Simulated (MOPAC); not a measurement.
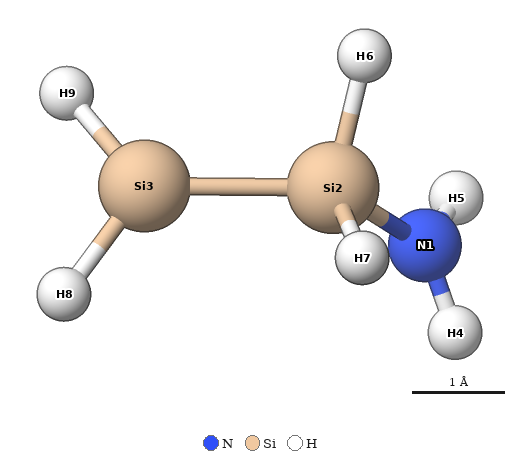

The structure as given in the input (ball-and-stick view, seen at a tilt; atoms are numbered from 1 in the order of the input).

**Run report: Si2NH6, property calculation**

- system: Si2NH6, multiplicity 2
- method: PM6, unrestricted (MOPAC 23.2.5)

The geometry was optimised with PM6.

What the program printed:
```
MOPAC v23.2.5
PM6 CALCULATION RESULTS

 *  PM6        - The PM6 Hamiltonian to be used
 *  DOUBLET    - SPIN STATE DEFINED AS A DOUBLET
 *  UHF        - UNRESTRICTED HARTREE-FOCK CALCULATION
 *  1SCF       - DO 1 SCF AND THEN STOP
 *  THREADS=1  - MULTI-THREADING NOT USED
 *  AUX        - OUTPUT AUXILIARY INFORMATION
 *  DENSITY    - FINAL DENSITY MATRIX TO BE PRINTED
 *  PI         - BONDS MATRIX, SPLIT INTO SIGMA-PI-DELL COMPONENTS, TO BE PRINTED
 *  PL         - MONITOR CONVERGENCE IN DENSITY MATRIX
PM6 PL UHF DENSITY 1SCF DOUBLET PI AUX(PRECISION=6) THREADS=1
 H6NSi2
 N[SiH2][SiH2]
   ATOM   CHEMICAL          X               Y               Z
  NUMBER   SYMBOL      (ANGSTROMS)     (ANGSTROMS)     (ANGSTROMS)

     1       N         -0.98912400  *   0.77253700  *  -1.16194400  *
     2      Si          0.35404000  *   0.37702800  *  -0.14492500  *
     3      Si          0.33079100  *  -1.01912000  *   1.36840100  *
     4       H         -1.21562900  *   0.32414600  *  -2.03865700  *
     5       H         -1.68515000  *   1.47950000  *  -0.97028900  *
     6       H          0.74872800  *   1.62658200  *   0.56080700  *
     7       H          1.44292800  *  -0.11063300  *  -1.03463600  *
     8       H          0.46093000  *  -2.51420500  *   1.17146300  *
     9       H         -0.22792400  *  -0.78251800  *   2.75512200  *

          CARTESIAN COORDINATES

    NO.       ATOM           X           Y           Z

     1         N         -0.9891      0.7725     -1.1619
     2        Si          0.3540      0.3770     -0.1449
     3        Si          0.3308     -1.0191      1.3684
     4         H         -1.2156      0.3241     -2.0387
     5         H         -1.6852      1.4795     -0.9703
     6         H          0.7487      1.6266      0.5608
     7         H          1.4429     -0.1106     -1.0346
     8         H          0.4609     -2.5142      1.1715
     9         H         -0.2279     -0.7825      2.7551

           Empirical Formula: H6 N Si2  =     9 atoms

      MOLECULAR POINT GROUP   :   Cs

 DOUBLET STATE CALCULATION

          UHF CALCULATION, NO. OF ALPHA ELECTRONS =   10
                           NO. OF BETA  ELECTRONS =    9
 ITERATION   1 PLS= 0.100E+01 0.000E+00 ENERGY     2881.917974 DELTAE 2781.9179743
 ITERATION   2 PLS= 0.256E+00 0.415E+00 ENERGY       95.547842 DELTAE-2786.3701327
 ITERATION   3 PLS= 0.367E-01 0.252E-01 ENERGY       70.662791 DELTAE  -24.8850508
 ITERATION   4 PLS= 0.319E-01 0.172E-01 ENERGY        6.989410 DELTAE  -63.6733806
 ITERATION   5 PLS= 0.382E-01 0.264E-01 ENERGY       32.292879 DELTAE   25.3034684
 ITERATION   6 PLS= 0.419E-01 0.130E-01 ENERGY       29.991545 DELTAE   -2.3013340
 ITERATION   7 PLS= 0.297E-01 0.245E-02 ENERGY       23.739138 DELTAE   -6.2524066
 ITERATION   8 PLS= 0.235E-01 0.105E-01 ENERGY       28.370429 DELTAE    4.6312910
 ITERATION   9 PLS= 0.337E-02 0.348E-02 ENERGY       28.259918 DELTAE   -0.1105108
 ITERATION  10 PLS= 0.178E-02 0.158E-02 ENERGY       28.184503 DELTAE   -0.0754157
 ITERATION  11 PLS= 0.275E-03 0.322E-03 ENERGY       28.218926 DELTAE    0.0344235
 ITERATION  12 PLS= 0.155E-03 0.198E-03 ENERGY       28.218413 DELTAE   -0.0005126
 ITERATION  13 PLS= 0.103E-03 0.125E-03 ENERGY       28.217419 DELTAE   -0.0009946
 ITERATION  14 PLS= 0.170E-04 0.162E-04 ENERGY       28.218034 DELTAE    0.0006149

 -------------------------------------------------------------------------------
 PM6 PL UHF DENSITY 1SCF DOUBLET PI AUX(PRECISION=6) THREADS=1
 H6NSi2
 N[SiH2][SiH2]

     1SCF WAS SPECIFIED, SO BFGS WAS NOT USED
     SCF FIELD WAS ACHIEVED

                              PM6 CALCULATION

          FINAL HEAT OF FORMATION =         28.21803 KCAL/MOL =     118.06424 KJ/MOL

          COSMO AREA              =        122.97 SQUARE ANGSTROMS
          COSMO VOLUME            =        114.40 CUBIC ANGSTROMS

          IONIZATION POTENTIAL    =          6.911853 EV
          ALPHA SOMO LUMO (EV)    =         -6.912 -0.251
          BETA  SOMO LUMO (EV)    =         -8.664 -1.768
          NO. OF ALPHA ELECTRONS  =         10
          NO. OF BETA  ELECTRONS  =          9
          MOLECULAR WEIGHT        =         76.2251         POINT GROUP:  Cs

          MOLECULAR DIMENSIONS (Angstroms)

            Atom       Atom       Distance
            H     9    H     4     5.01803
            H     8    H     6     3.94062
            H     5    H     7     3.20697

          SCF CALCULATIONS        =          1

          WALL-CLOCK TIME         =      0.020 SECONDS
          COMPUTATION TIME        =      0.018 SECONDS

   ATOM   CHEMICAL          X               Y               Z
  NUMBER   SYMBOL      (ANGSTROMS)     (ANGSTROMS)     (ANGSTROMS)

     1       N         -0.98912400  *   0.77253700  *  -1.16194400  *
     2      Si          0.35404000  *   0.37702800  *  -0.14492500  *
     3      Si          0.33079100  *  -1.01912000  *   1.36840100  *
     4       H         -1.21562900  *   0.32414600  *  -2.03865700  *
     5       H         -1.68515000  *   1.47950000  *  -0.97028900  *
     6       H          0.74872800  *   1.62658200  *   0.56080700  *
     7       H          1.44292800  *  -0.11063300  *  -1.03463600  *
     8       H          0.46093000  *  -2.51420500  *   1.17146300  *
     9       H         -0.22792400  *  -0.78251800  *   2.75512200  *

                             CARTESIAN COORDINATES

   1    N       -0.989124000     0.772537000    -1.161944000
   2   Si        0.354040000     0.377028000    -0.144925000
   3   Si        0.330791000    -1.019120000     1.368401000
   4    H       -1.215629000     0.324146000    -2.038657000
   5    H       -1.685150000     1.479500000    -0.970289000
   6    H        0.748728000     1.626582000     0.560807000
   7    H        1.442928000    -0.110633000    -1.034636000
   8    H        0.460930000    -2.514205000     1.171463000
   9    H       -0.227924000    -0.782518000     2.755122000

           Empirical Formula: H6 N Si2  =     9 atoms

      MOLECULAR POINT GROUP   :   Cs

          ALPHA EIGENVALUES
 -30.70465 -20.29852 -17.17568 -16.91356 -13.54764 -12.04980 -10.85261 -10.80269
  -8.84786  -6.91185  -0.25149  -0.15326   0.21196   0.95785   1.30016   1.38832
   1.75074   2.04538   2.32157   2.43199   3.32253   3.45576   3.94788   4.51903
   4.69506   4.86920   6.15145   6.79722

           BETA EIGENVALUES
 -30.61818 -19.85164 -16.88448 -16.87861 -13.45555 -12.04049 -10.82178 -10.70196
  -8.66407  -1.76802  -0.17818   0.19985   0.49825   0.98421   1.45594   1.47003
   1.85013   2.23835   2.53021   2.55439   3.39907   3.54735   4.12507   4.51376
   4.69757   4.87357   6.16868   6.84000

              NET ATOMIC CHARGES AND DIPOLE CONTRIBUTIONS

  ATOM NO.   TYPE          CHARGE      No. of ELECS.   s-Pop       p-Pop       d-Pop
    1          N          -0.650558        5.6506     1.49199     4.15856
    2         Si           0.229268        3.7707     1.13005     1.79865     0.84203
    3         Si          -0.039779        4.0398     1.36252     2.40292     0.27435
    4          H           0.246239        0.7538     0.75376
    5          H           0.246179        0.7538     0.75382
    6          H           0.000718        0.9993     0.99928
    7          H           0.000638        0.9994     0.99936
    8          H          -0.016411        1.0164     1.01641
    9          H          -0.016294        1.0163     1.01629
 DIPOLE           X         Y         Z       TOTAL
 POINT-CHG.    -0.024     0.593    -0.658     0.886
 HYBRID        -1.556    -0.399    -0.243     1.625
 SUM           -1.580     0.194    -0.901     1.829

                     DENSITY MATRIX IS

               S  N  1   PX  N  1   PY  N  1   PZ  N  1    S Si  2   PX Si  2
 ------------------------------------------------------------------------------
  S  N    1   1.491993
 PX  N    1   0.090730   1.404394
 PY  N    1  -0.019601   0.196422   1.426744
 PZ  N    1   0.061088  -0.111052  -0.187122   1.327427
  S Si    2   0.191642   0.232133  -0.100097   0.210301   1.130051
 PX Si    2  -0.346984  -0.125266   0.190955  -0.324598   0.098034   0.527013
 PY Si    2   0.105373   0.191876   0.230807  -0.009892   0.006524   0.028464
 PZ Si    2  -0.266026  -0.325525  -0.010503   0.012211   0.035597  -0.115654
 X2 Si    2   0.128699  -0.037331  -0.216049   0.264996  -0.016330  -0.019024
 XZ Si    2   0.219758   0.263584  -0.101807   0.097739  -0.048430  -0.170298
 Z2 Si    2   0.007921   0.176452   0.084258  -0.195067  -0.011057   0.011232
 YZ Si    2  -0.069397  -0.238964  -0.234876   0.062490   0.064008   0.143186
 XY Si    2  -0.086957  -0.142333  -0.188228  -0.059079   0.009385  -0.077589
  S Si    3  -0.012206   0.012113   0.061209  -0.061071   0.274470  -0.051852
 PX Si    3   0.030424   0.014473   0.020429  -0.016123  -0.067205   0.266757
 PY Si    3  -0.019234   0.000078   0.031606  -0.033467   0.281588  -0.039861
 PZ Si    3   0.034268   0.005930  -0.024918   0.030272  -0.336749   0.111822
 X2 Si    3  -0.001100  -0.017055  -0.006840   0.003283  -0.028410   0.001037
 XZ Si    3  -0.010026  -0.015813  -0.010784   0.000243   0.019632  -0.068089
 Z2 Si    3  -0.004179   0.005091   0.001631  -0.001143   0.032424  -0.004291
 YZ Si    3   0.012338  -0.019832  -0.028271   0.019812  -0.102816   0.031718
 XY Si    3   0.004540   0.012140   0.011043  -0.011518  -0.003592   0.041090
  S  H    4   0.453644  -0.196847  -0.365905  -0.725488  -0.006201   0.047464
  S  H    5   0.453676  -0.581743   0.581336   0.150390  -0.006144   0.009520
  S  H    6  -0.049473  -0.048318  -0.019829  -0.030054   0.506553   0.146615
  S  H    7  -0.049570  -0.059216   0.008288  -0.004597   0.506621   0.491804
  S  H    8   0.027709   0.012563  -0.016386   0.028850  -0.048049   0.031945
  S  H    9   0.027701   0.014603  -0.021534   0.024181  -0.048200   0.028832

              PY Si  2   PZ Si  2   X2 Si  2   XZ Si  2   Z2 Si  2   YZ Si  2
 ------------------------------------------------------------------------------
 PY Si    2   0.672407
 PZ Si    2   0.066275   0.599227
 X2 Si    2  -0.119628  -0.181583   0.161807
 XZ Si    2   0.161107   0.084017  -0.001064   0.233009
 Z2 Si    2  -0.027462  -0.000541  -0.045571   0.026601   0.061759
 YZ Si    2   0.201168  -0.030790   0.036705  -0.043412  -0.084692   0.257775
 XY Si    2   0.079185   0.168808  -0.066735   0.007012  -0.021019   0.070815
  S Si    3  -0.353704   0.362998  -0.084736   0.033753   0.084319  -0.232082
 PX Si    3   0.019140   0.047200   0.057071   0.170634   0.028768  -0.001815
 PY Si    3  -0.140384   0.255440  -0.046007   0.022017   0.075722  -0.150139
 PZ Si    3   0.281693  -0.148784   0.092564   0.049741  -0.022486   0.172987
 X2 Si    3  -0.058465  -0.006332   0.026333  -0.007618   0.014043  -0.031178
 XZ Si    3  -0.036530   0.053485  -0.029223   0.001307   0.000018  -0.035114
 Z2 Si    3  -0.049558  -0.038842   0.020697  -0.049607   0.009209  -0.011685
 YZ Si    3   0.073994  -0.067922   0.030046   0.004612  -0.020758   0.065140
 XY Si    3   0.003467   0.011969   0.006426   0.027138   0.009833  -0.006733
  S  H    4  -0.054003  -0.023220  -0.059402  -0.008246   0.066431   0.057279
  S  H    5   0.039643   0.063534  -0.014790  -0.114038  -0.068665  -0.011167
  S  H    6   0.626536   0.323098  -0.183782   0.095479  -0.054191   0.309194
  S  H    7  -0.236793  -0.469819   0.170267  -0.305677  -0.039864   0.151471
  S  H    8   0.057185  -0.056502  -0.013707   0.017563  -0.049361   0.080625
  S  H    9   0.064583  -0.049517   0.055188  -0.038567   0.006369   0.069289

              XY Si  2    S Si  3   PX Si  3   PY Si  3   PZ Si  3   X2 Si  3
 ------------------------------------------------------------------------------
 XY Si    2   0.127685
  S Si    3  -0.016582   1.362515
 PX Si    3  -0.132419   0.051672   0.768557
 PY Si    3   0.001723   0.060450   0.020205   0.822318
 PZ Si    3  -0.037772  -0.043668  -0.024035  -0.045518   0.812041
 X2 Si    3  -0.022404  -0.056427   0.005379   0.192899   0.066276   0.067151
 XZ Si    3   0.029218  -0.033205  -0.028591  -0.003186  -0.176561  -0.016764
 Z2 Si    3  -0.009865   0.028369  -0.139214   0.149188   0.135955   0.054754
 YZ Si    3  -0.005486  -0.038938   0.002912  -0.133207   0.153385  -0.016102
 XY Si    3  -0.021737  -0.000445   0.113117   0.047257   0.008935   0.013192
  S  H    4   0.100576   0.020671  -0.013662   0.025181  -0.029242  -0.000243
  S  H    5  -0.057876   0.020456  -0.012049   0.021222  -0.032628   0.004024
  S  H    6   0.188129  -0.076908   0.028578   0.020178   0.083805  -0.084702
  S  H    7  -0.172345  -0.076799   0.062462  -0.065291   0.005738   0.012665
  S  H    8   0.011350   0.450883   0.067051  -0.801207  -0.089287  -0.239699
  S  H    9  -0.014438   0.450865  -0.295717   0.110809   0.744825   0.074808

              XZ Si  3   Z2 Si  3   YZ Si  3   XY Si  3    S  H  4    S  H  5
 ------------------------------------------------------------------------------
 XZ Si    3   0.047160
 Z2 Si    3  -0.034003   0.091453
 YZ Si    3  -0.031207  -0.000423   0.049035
 XY Si    3  -0.007554  -0.009604  -0.004143   0.019550
  S  H    4   0.007620   0.000699  -0.004451  -0.000027   0.753761
  S  H    5   0.003161   0.001714  -0.005929  -0.003639  -0.018981   0.753821
  S  H    6  -0.013986  -0.056413   0.018269   0.004750   0.060828   0.010804
  S  H    7  -0.074204   0.068791   0.019505   0.007033   0.010684   0.061042
  S  H    8   0.014338  -0.181415   0.099217  -0.040221  -0.014489  -0.008903
  S  H    9  -0.177440   0.229825   0.106510  -0.027262  -0.008964  -0.014419

               S  H  6    S  H  7    S  H  8    S  H  9
 ------------------------------------------------------
  S  H    6   0.999282
  S  H    7  -0.073289   0.999362
  S  H    8   0.081614   0.031827   1.016411
  S  H    9   0.031667   0.081571  -0.078975   1.016294

          ATOMIC ORBITAL ELECTRON POPULATIONS

     Atom    s        px        py        pz      x^2-y^2     xz        z^2       yz        xy
    1  N   1.49199   1.40439   1.42674   1.32743
    2 Si   1.13005   0.52701   0.67241   0.59923   0.16181   0.23301   0.06176   0.25777   0.12769
    3 Si   1.36252   0.76856   0.82232   0.81204   0.06715   0.04716   0.09145   0.04904   0.01955
    4  H   0.75376
    5  H   0.75382
    6  H   0.99928
    7  H   0.99936
    8  H   1.01641
    9  H   1.01629

          SIGMA-PI BOND-ORDER MATRIX

                 S-SIGMA    P-SIGMA      P-PI     S-SIGMA    P-SIGMA      P-PI
                  N  1       N  1       N  1      Si  2      Si  2      Si  2
------------------------------------------------------------------------------
 S-SIGMA  N  1   0.659671
 P-SIGMA  N  1   0.000000   1.699626
   P-PI   N  1   0.000000   0.000000   0.182348
 S-SIGMA Si  2   0.036727   0.106690   0.001441   0.935368
 P-SIGMA Si  2   0.202257   0.177151   0.000104   0.000000   1.851191
   P-PI  Si  2   0.000014   0.000077   0.176600   0.000000   0.000000   0.302317
 D-SIGMA Si  2   0.000000   0.000000   0.000000   0.000000   0.000000   0.000000
   D-PI  Si  2   0.000000   0.000000   0.000000   0.000000   0.000000   0.000000
  D-DELL Si  2   0.000000   0.000000   0.000000   0.000000   0.000000   0.000000
 S-SIGMA Si  3   0.000149   0.005426   0.002197   0.075334   0.257244   0.002319
 P-SIGMA Si  3   0.002292   0.001960   0.000069   0.191546   0.171404   0.011209
   P-PI  Si  3   0.000178   0.001563   0.000986   0.005663   0.000211   0.091467
 D-SIGMA Si  3   0.000000   0.000000   0.000000   0.000000   0.000000   0.000000
   D-PI  Si  3   0.000000   0.000000   0.000000   0.000000   0.000000   0.000000
  D-DELL Si  3   0.000000   0.000000   0.000000   0.000000   0.000000   0.000000
 S-SIGMA  H  4   0.205793   0.698854   0.000115   0.000038   0.000127   0.005582
 S-SIGMA  H  5   0.205822   0.698880   0.000114   0.000038   0.000131   0.005568
 S-SIGMA  H  6   0.002448   0.003470   0.000161   0.256596   0.515653   0.002782
 S-SIGMA  H  7   0.002457   0.003439   0.000157   0.256664   0.515899   0.002773
 S-SIGMA  H  8   0.000768   0.001059   0.000200   0.002309   0.005527   0.001957
 S-SIGMA  H  9   0.000767   0.001058   0.000203   0.002323   0.005484   0.001970

                 D-SIGMA      D-PI      D-DELL    S-SIGMA    P-SIGMA      P-PI
                 Si  2      Si  2      Si  2      Si  3      Si  3      Si  3
------------------------------------------------------------------------------
 D-SIGMA Si  2   0.000000
   D-PI  Si  2   0.000000   0.000000
  D-DELL Si  2   0.000000   0.000000   0.000000
 S-SIGMA Si  3   0.000000   0.000000   0.000000   0.761902
 P-SIGMA Si  3   0.000000   0.000000   0.000000   0.000000   1.689851
   P-PI  Si  3   0.000000   0.000000   0.000000   0.000000   0.000000   0.117370
 D-SIGMA Si  3   0.000000   0.000000   0.000000   0.000000   0.000000   0.000000
   D-PI  Si  3   0.000000   0.000000   0.000000   0.000000   0.000000   0.000000
  D-DELL Si  3   0.000000   0.000000   0.000000   0.000000   0.000000   0.000000
 S-SIGMA  H  4   0.000000   0.000000   0.000000   0.000427   0.001512   0.000164
 S-SIGMA  H  5   0.000000   0.000000   0.000000   0.000418   0.001496   0.000164
 S-SIGMA  H  6   0.000000   0.000000   0.000000   0.005915   0.000001   0.008246
 S-SIGMA  H  7   0.000000   0.000000   0.000000   0.005898   0.000002   0.008196
 S-SIGMA  H  8   0.000000   0.000000   0.000000   0.203296   0.654135   0.000266
 S-SIGMA  H  9   0.000000   0.000000   0.000000   0.203280   0.654225   0.000267

                 D-SIGMA      D-PI      D-DELL    S-SIGMA    S-SIGMA    S-SIGMA
                 Si  3      Si  3      Si  3       H  4       H  5       H  6
------------------------------------------------------------------------------
 D-SIGMA Si  3   0.000000
   D-PI  Si  3   0.000000   0.000000
  D-DELL Si  3   0.000000   0.000000   0.000000
 S-SIGMA  H  4   0.000000   0.000000   0.000000   0.917077
 S-SIGMA  H  5   0.000000   0.000000   0.000000   0.000360   0.917122
 S-SIGMA  H  6   0.000000   0.000000   0.000000   0.003700   0.000117   0.812124
 S-SIGMA  H  7   0.000000   0.000000   0.000000   0.000114   0.003726   0.005371
 S-SIGMA  H  8   0.000000   0.000000   0.000000   0.000210   0.000079   0.006661
 S-SIGMA  H  9   0.000000   0.000000   0.000000   0.000080   0.000208   0.001003

                 S-SIGMA    S-SIGMA    S-SIGMA
                  H  7       H  8       H  9
------------------------------------------
 S-SIGMA  H  7   0.812364
 S-SIGMA  H  8   0.001013   0.883715
 S-SIGMA  H  9   0.006654   0.006237   0.883760

                    (SZ)    =    0.500000
                    (S**2)  =    0.754581

          ATOMIC ORBITAL SPIN POPULATIONS

    Atom   Total    s     px     py     pz   x^2-y^2  xz     z^2    yz     xy
         Atomic
    1  N  0.0472  0.013  0.003  0.016  0.016
    2 Si  0.1284  0.016  0.048 -0.006 -0.002  0.009  0.052 -0.002 -0.007  0.021
    3 Si  0.8662  0.054  0.685  0.040  0.051  0.005  0.010  0.006 -0.001  0.017
    4  H -0.0010 -0.001
    5  H -0.0011 -0.001
    6  H -0.0050 -0.005
    7  H -0.0050 -0.005
    8  H -0.0148 -0.015
    9  H -0.0149 -0.015

 *                    *
 * JOB ENDED NORMALLY *
 *                    *

 TOTAL JOB TIME:             0.03 SECONDS

 == MOPAC DONE ==
```

This output came from the following input.

Input (job.mop):
```
PM6 PL UHF DENSITY 1SCF DOUBLET PI AUX(PRECISION=6) THREADS=1
H6NSi2
N[SiH2][SiH2]
N     -0.989124 1     0.772537 1    -1.161944 1
Si     0.354040 1     0.377028 1    -0.144925 1
Si     0.330791 1    -1.019120 1     1.368401 1
H     -1.215629 1     0.324146 1    -2.038657 1
H     -1.685150 1     1.479500 1    -0.970289 1
H      0.748728 1     1.626582 1     0.560807 1
H      1.442928 1    -0.110633 1    -1.034636 1
H      0.460930 1    -2.514205 1     1.171463 1
H     -0.227924 1    -0.782518 1     2.755122 1
```

Command:
```bash
mopac job.mop
```

Summary:

```csv
quantity,value
outcome,converged
heat of formation,28.22 kcal/mol
basis functions,28
⟨S²⟩,0.755
dipole moment,1.83 D
hardware,"1 thread of Arm Neoverse N1, 90 GiB of memory available, shared host"
peak memory,0.12 GiB
```

Remarks:

MOPAC's energies along a path are heats of formation.
